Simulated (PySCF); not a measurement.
C7H8

```yaml
atoms:
  - { symbol: C, position_ang: [2.6531, -0.9418, 0.5098] }
  - { symbol: C, position_ang: [1.5133, -0.7313, 0.8105] }
  - { symbol: C, position_ang: [0.1311, -0.4633, 1.1259] }
  - { symbol: C, position_ang: [-0.9302, -0.9910, 0.1217] }
  - { symbol: C, position_ang: [-1.3913, 0.4408, -0.1133] }
  - { symbol: C, position_ang: [-0.2392, 1.2517, -0.6164] }
  - { symbol: C, position_ang: [-0.3562, 0.9635, 0.8477] }
  - { symbol: H, position_ang: [3.6566, -1.1302, 0.2693] }
  - { symbol: H, position_ang: [-0.0781, -0.7823, 2.1497] }
  - { symbol: H, position_ang: [-1.6791, -1.6234, 0.5934] }
  - { symbol: H, position_ang: [-0.5293, -1.4988, -0.7555] }
  - { symbol: H, position_ang: [-2.4184, 0.7377, -0.2479] }
  - { symbol: H, position_ang: [-0.4576, 2.2641, -0.9229] }
  - { symbol: H, position_ang: [0.5424, 0.7748, -1.1899] }
  - { symbol: H, position_ang: [-0.4216, 1.7376, 1.5947] }
```

Geometry: GFN2-xTB.

These are results of PySCF 2.14.0, PBE0/def2-SVPD, SCF density, gas phase, not measurements.

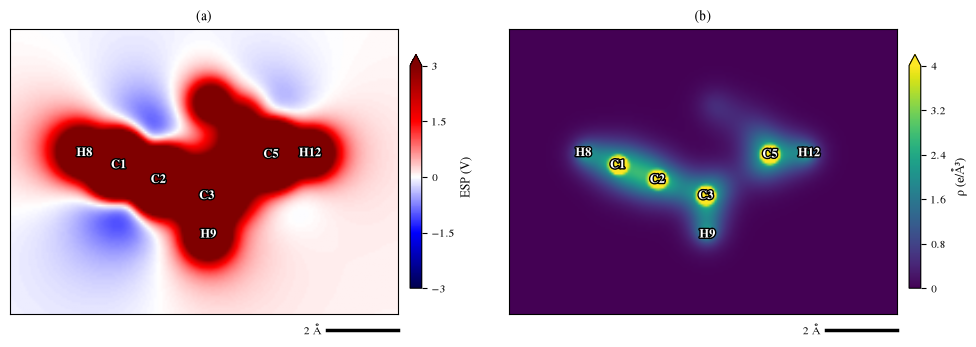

Figure 1. (a) molecular electrostatic potential; (b) total electron density on the plane of atoms C2, C3 and H9.

**Read the bonding off the picture.**

- The section cuts through C and H sites.
- C–C (1.20 Å): ρ is about 2.7 e/Å³ halfway.
- C–H (1.05 Å): the density is about 2.1 e/Å³ at the midpoint.
- In this plane, outside the dense part of the molecule, the potential is most negative (−1.0 V) near C1.

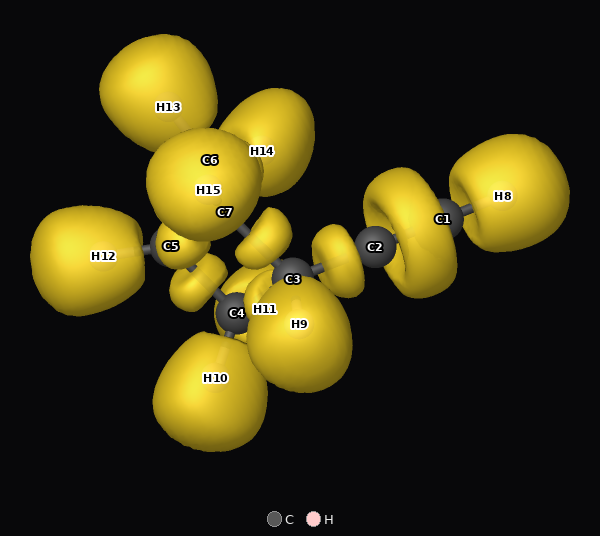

Figure 2. Isosurface of the ELF at 0.75 (yellow), seen across its widest extent. Only the valence region is drawn (cores and ρ < 0.01 e/Å³ removed).

**What do the ELF domains correspond to?**

The ELF exceeds this value in eight regions between bonded C–C atoms (shared pairs) and eight regions around hydrogen nuclei. Profiles from the grid: C–C (1.20 Å): the ELF peaks at about 0.85 between the atoms: a multiple bond. C–H (1.05 Å): the ELF climbs to about 1 towards the hydrogen, as it does in any bond to H: a covalent bond by its length.

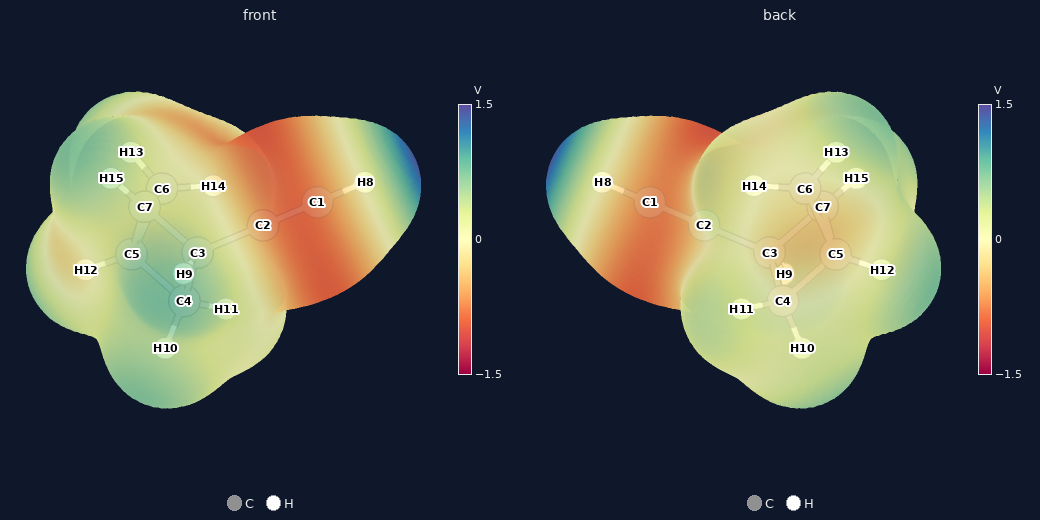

Figure 3. The molecular electrostatic potential painted on the density surface at 0.002 e/bohr³, seen from the front and from behind; red is negative and blue positive.

**Where is the surface potential most negative and most positive?**

The most negative region (about −1.0 V) lies over C1 and C2, the most positive (about +1.3 V) over H8.

**How polar is the molecule by this calculation?**

Its dipole moment is 0.97 D.

Time and hardware: the TDDFT PBE0/def2-SVPD run behind this (15 atoms in its input) took 31 s of wall time on one thread of Intel Xeon Platinum 8488C, with a peak memory of 0.85 GiB. The host was shared with other jobs.
